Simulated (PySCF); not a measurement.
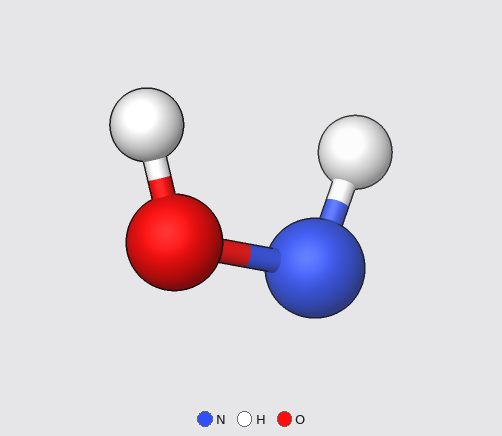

Rendered structure (ball-and-stick style). Every bond is drawn as one stick, whatever its order.

Charge 0, doublet. Computed geometry: PBE0/def2-TZVP optimisation.

> Which formula does it have?

H2NO, 4 atoms: 2 hydrogen, 1 nitrogen and 1 oxygen.

> How many atoms are distinct by symmetry?

4: 1 N, 1 H, 1 O, 1 H.

More results for the same structure follow; atom numbers are the same in all pictures, views and colours differ.

## Shape

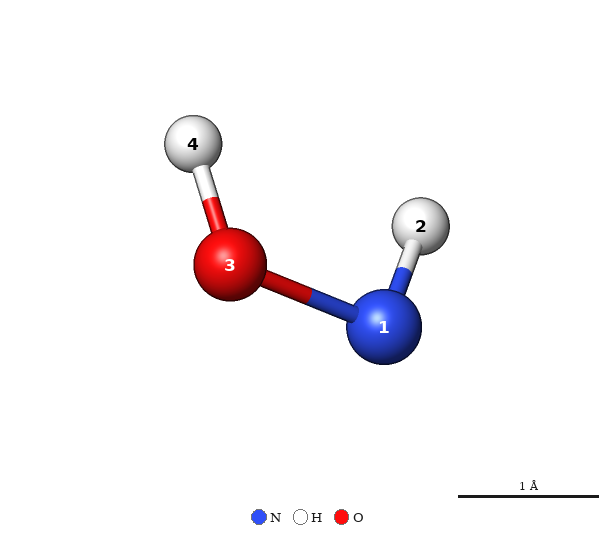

Which atoms are bonded, and how long are the bonds?

```
 bond  length (Å)   order
N1–H2       1.029  single
N1–O3       1.350  single
O3–H4       0.966  single
```

## Thermal motion

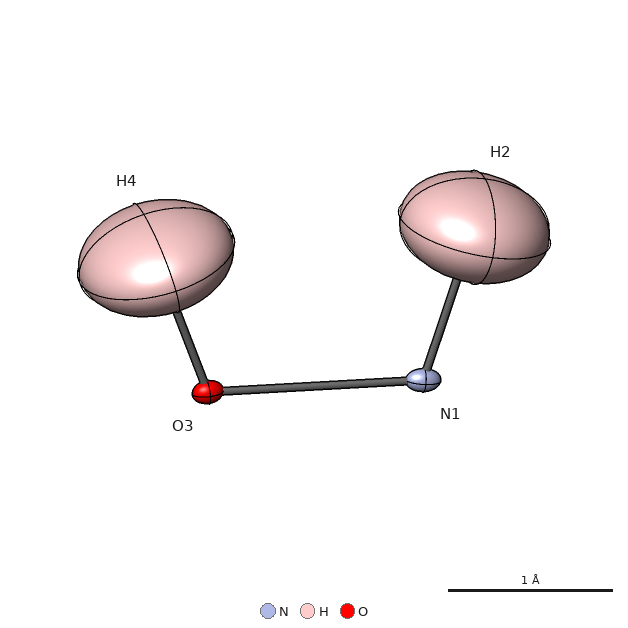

Displacement ellipsoids at the 50 % level, enlarged 3 times, from the internal vibrations of the free molecule (harmonic, no overall translation or rotation; no half-axis is drawn under 0.075 Å). Vibrations computed with UKS-based PBE0, N def2-TZVP, H def2-TZVP, O def2-TZVP; non-relativistic; density fitting (PySCF 2.14.0). Temperature: 100 K.

List U_eq and the three principal root-mean-square amplitudes for each kind of atom.

| atom | U_eq (Å²) | rms amplitudes (Å) |
| --- | --- | --- |
| N1 | 0.00027 | 0.009, 0.012, 0.024 |
| H2 | 0.0090 | 0.069, 0.101, 0.109 |
| O3 | 0.00021 | 0.008, 0.011, 0.021 |
| H4 | 0.0099 | 0.065, 0.105, 0.120 |

## Vibrations

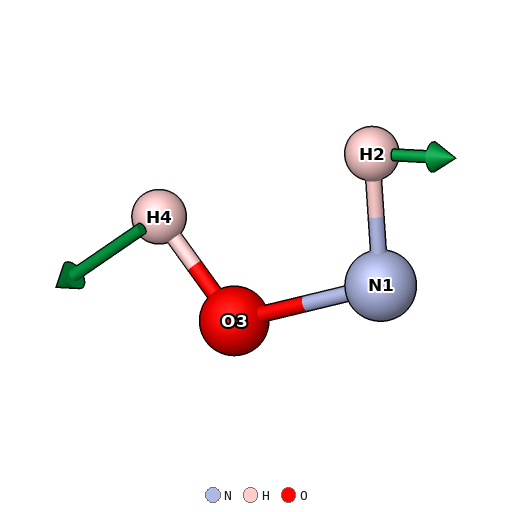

The arrows show one normal mode. Harmonic vibrations computed with UKS-based PBE0, N def2-TZVP, H def2-TZVP, O def2-TZVP; non-relativistic; density fitting (PySCF 2.14.0) at a stationary point of the same level.

> What kind of motion is it?

Mostly H–O–N bending.

> At what wavenumber does it lie?

1332 cm⁻¹, symmetry a' in Cs, infrared intensity 1.5 km/mol; it is mode 3 of 6 counted from the lowest.

## Spin distribution

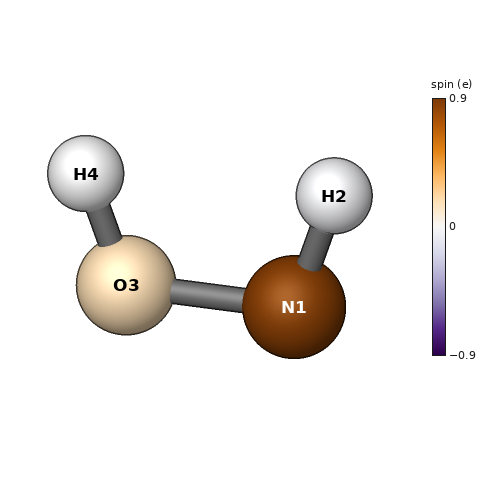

Atoms are coloured by their Mulliken spin populations. Level of theory: UKS-based PBE0, N def2-TZVP, H def2-TZVP, O def2-TZVP; non-relativistic; density fitting (PySCF 2.14.0).

Give the Mulliken spin populations atom by atom.

```csv
atom,value (e)
N1,0.86
H2,−0.03
O3,0.18
H4,−0.01
```

## Charges

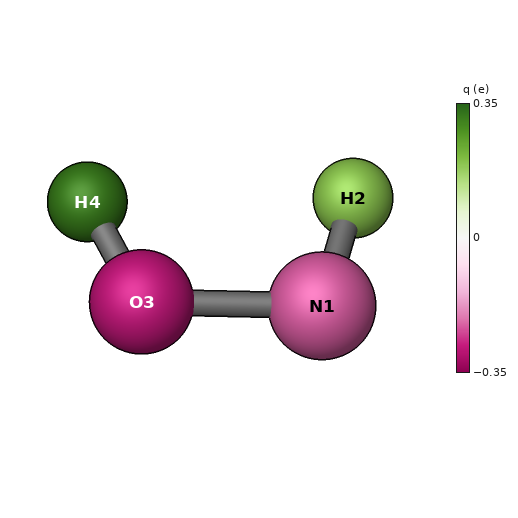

Atoms are coloured by their Mulliken charges. Level of theory: UKS-based PBE0, N def2-TZVP, H def2-TZVP, O def2-TZVP; non-relativistic; density fitting (PySCF 2.14.0).

List the Mulliken charges.

```
atom  value (e)
  N1      −0.23
  H2       0.20
  O3      −0.28
  H4       0.31
```

Mulliken values depend strongly on the basis set.

Run time: the PySCF run behind this (4 atoms in its input) took 29 s of wall time on 2 threads of Arm Neoverse V2. The host was shared with other jobs.
